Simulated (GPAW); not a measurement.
# Charge redistribution in LiAg

LiAg, cubic, space group Pm3̄m (No. 221), with a = 3.193 Å. The map shows the electron density less that of free, spherical, neutral atoms set at the same places, in a plane through a Ag atom and its nearest Li neighbour. It comes from a density by PBE in GPAW (a 550 eV cutoff and 7 × 7 × 7 k-points). The geometry is the one relaxed with PBE. Red marks more electrons than in the free atoms, blue fewer; grey discs hide the 0.65 Å about each nucleus in or near the plane. Values under −0.05 e/Å³, found near nuclei, share the last colour.

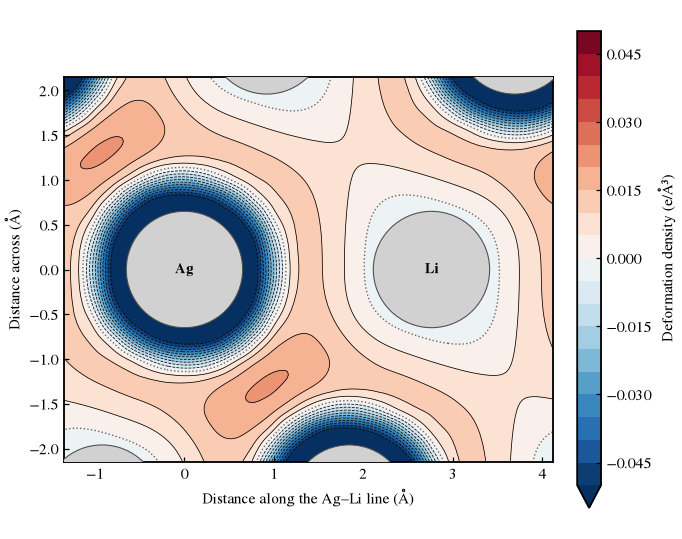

Ag and Li are 2.77 Å apart, and the deformation density between them is highest about halfway, at 0.012 e/Å³. There is no strong ridge between the nuclei, as is usual for metals, whose bonding electrons are spread over the whole crystal. In the whole cell, more than half an ångström from the nuclei, the deformation density runs from −0.083 to 0.022 e/Å³. Whether LiAg takes this structure at room conditions isn't tested here.

Unless a measurement is named, the values are calculated.

Run time: 5.3 s on 4 MPI ranks of Arm Neoverse V1, shared host (GPAW, SCF and density, PBE, LiAg, 2 atoms, k-mesh 7×7×7, cutoff 550 eV).
